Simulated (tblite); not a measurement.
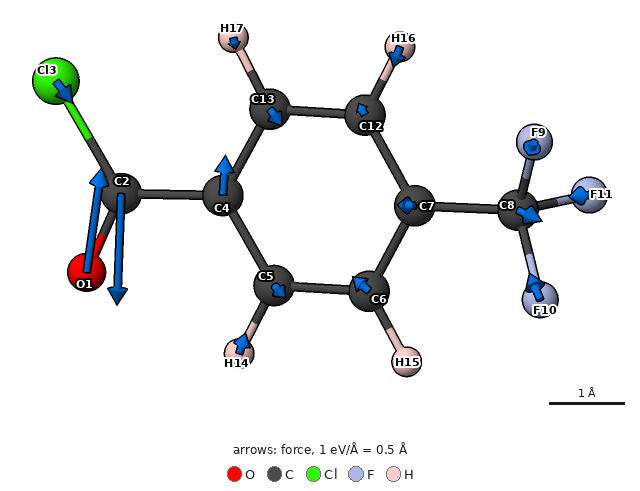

Starting geometry of C₈H₄ClF₃O with the computed forces as blue arrows. Style: ball-and-stick. Shown at a tilt.

The calculation used GFN2-xTB geometry optimisation, gas phase (tblite). 

Question: What follows when this structure is relaxed?

Answer: It isn't relaxed: the largest force vector, on C2, is 3.14 eV/Å. The final displacements follow the starting forces only in part (cosine between the two patterns 0.45). The atom that moves furthest after the best rigid fit is Cl3 (0.15 Å). By element the largest moves are Cl 0.15 Å, C 0.08 Å, O 0.07 Å, F 0.06 Å, H 0.04 Å. Some distances before and after: O1–C2 1.234 → 1.189 Å, C8–F10 1.368 → 1.340 Å, C2–C4 1.497 → 1.473 Å, C12–H16 1.099 → 1.079 Å. Bond angles that change, for instance: O1–C2–C4 117.9° → 126.3°, Cl3–C2–C4 120.1° → 114.5°, O1–C2–Cl3 122.0° → 119.1°. The energy falls by 5.80 kcal/mol in 25 geometry steps.
